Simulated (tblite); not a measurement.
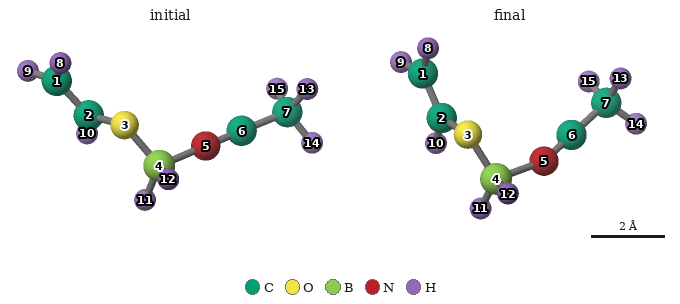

The structure of C4H8BNO before (left) and after (right) a relaxation, at one scale.

A ball-and-stick model, seen at a tilt.

Method: GFN2-xTB geometry optimisation, gas phase in tblite 0.8.0. 

### Summarise the run.

Over 127 geometry steps the energy falls by 0.447 eV. The largest move after the best rigid fit is that of H9, 1.02 Å. Largest moves by element: H 1.02 Å, C 0.79 Å, N 0.43 Å, B 0.40 Å, O 0.34 Å. Near-neighbour distances that change, for instance: C2–O3 1.408 → 1.333 Å, B4–N5 1.502 → 1.553 Å, C6–C7 1.470 → 1.428 Å, C7–H14 1.127 → 1.090 Å. Bond angles that change, for instance: B4–N5–C6 179.7° → 158.8°, H11–B4–H12 107.5° → 116.1°, C1–C2–O3 115.1° → 123.4°. Groups turn about C2–O3 by about 20°.

Time and hardware: the GFN2-xTB geometry optimisation behind this (15 atoms in its input) took 1 s of wall time on one thread of Arm Neoverse N1, with a peak memory of 0.18 GiB. The host was shared with other jobs, which can slow a run.
